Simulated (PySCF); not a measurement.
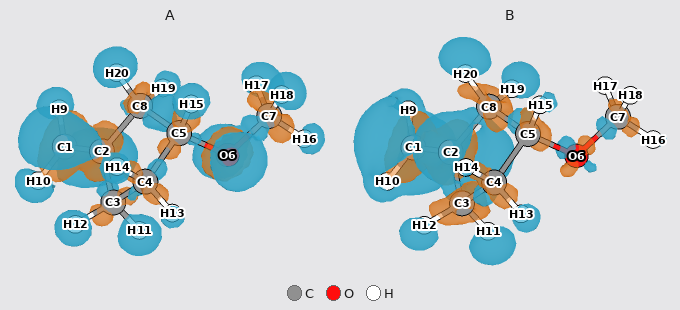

Figure 1: C₇H₁₂O, SMILES `C=C1CCC(OC)C1`. The two Fukui functions at ±0.02 e/Å³ (light blue positive, orange negative).

PySCF calculation, r2SCAN/cc-pVDZ, gas phase; geometry: GFN2-xTB. No frequency check shows the geometry to be a minimum.

Input script:

```python
import numpy as np
from pyscf import gto, scf, dft
from pyscf.scf import atom_ks, atom_hf
from scipy.linalg import block_diag

def solve(mol, dm0=None, hcore=None):
    mf = (dft.UKS if mol.spin else dft.RKS)(mol, xc='r2scan')
    mf.grids.level = 3
    mf = mf.density_fit(auxbasis='def2-universal-jkfit')
    mf.conv_tol, mf.max_cycle = 1e-8, 80
    if hcore is not None:
        mf.get_hcore = lambda *args: hcore
    mf.kernel(dm0)
    if not mf.converged:
        mf = mf.newton().run(mf.mo_coeff, mf.mo_occ, max_cycle=30)
    assert mf.converged, 'SCF not converged'
    return mf

mol = gto.M(atom='''
C      2.56883     1.06562     0.27370
C      1.48438     0.34766     0.04464
C      1.25046    -1.06440     0.50488
C      0.09578    -1.56168    -0.36267
C     -0.75813    -0.31064    -0.59122
O     -1.60425    -0.15227     0.53318
C     -2.66601     0.74117     0.34147
C      0.27797     0.81888    -0.72594
H      2.66476     2.07960    -0.07617
H      3.40496     0.66828     0.82328
H      0.94048    -1.05017     1.55210
H      2.14342    -1.68260     0.41981
H     -0.48595    -2.34498     0.11848
H      0.46622    -1.92645    -1.32134
H     -1.38128    -0.39905    -1.49522
H     -3.25616     0.71850     1.25580
H     -2.32110     1.76699     0.16387
H     -3.29467     0.43418    -0.50541
H     -0.10111     1.76266    -0.33325
H      0.53478     0.97156    -1.77652
''', basis='cc-pvdz', charge=0, spin=0, verbose=4)
mf = solve(mol)
out = dict(e0=mf.e_tot, dm0=mf.make_rdm1(), c=mf.mo_coeff, occ=mf.mo_occ, eps=mf.mo_energy)
for name, dq, spin in [('cation', 1, 1), ('anion', -1, 1)]:
    ion = mol.copy().set(charge=mol.charge + dq, spin=spin).build()
    mi = solve(ion)
    if spin and dq > 0 and mol.nao < 130:
        c, _, stable, _ = mi.stability(return_status=True)
        if not stable:
            mi = solve(ion, mi.make_rdm1(c, mi.mo_occ))
    print(name, 'vertical energy change / eV', (mi.e_tot - mf.e_tot) * 27.211386)
    out.update({'e_' + name: mi.e_tot, 'dm_' + name: mi.make_rdm1(), 's2_' + name: mi.spin_square()[0], 'eps_' + name: mi.mo_energy, 'occ_' + name: mi.mo_occ})
# spherically averaged free atoms, for the promolecule
atm = atom_ks.get_atm_nrks(mol, xc='r2scan')
pro = block_diag(*[(atm[a[0]][2] * atm[a[0]][3]) @ atm[a[0]][2].T for a in mol._atom])
np.savez('result.npz', pro=pro, **out)
```

Command:

```sh
OMP_NUM_THREADS=1 python input.py
```

The run took 21 min on 1 thread of AMD EPYC (Zen 3) (shared host), peak memory 1.1 GiB.

Partitions, critical points and surface values were worked out afterwards from this run's density.

Question: Which panel is f⁻ (electron removed) and which f⁺ (electron added)?

Answer: A is f⁻, B is f⁺. f⁻ (Hirshfeld-condensed) is largest on C1 (0.16) and O6 (0.12); the vertical ionisation energy is 8.34 eV (the stability of the cation's solution wasn't checked). f⁺ (Hirshfeld-condensed) is largest on C1 (0.17) and C2 (0.12); the vertical electron affinity is −2.29 eV (the stability of the anion's solution wasn't checked; negative, but this basis has no diffuse functions, so it doesn't show that the anion is unbound).

Question: What chemical potential and hardness follow from the two energies?

Answer: μ = −(I + A)/2 = −3.02 eV and η = I − A = 10.64 eV.
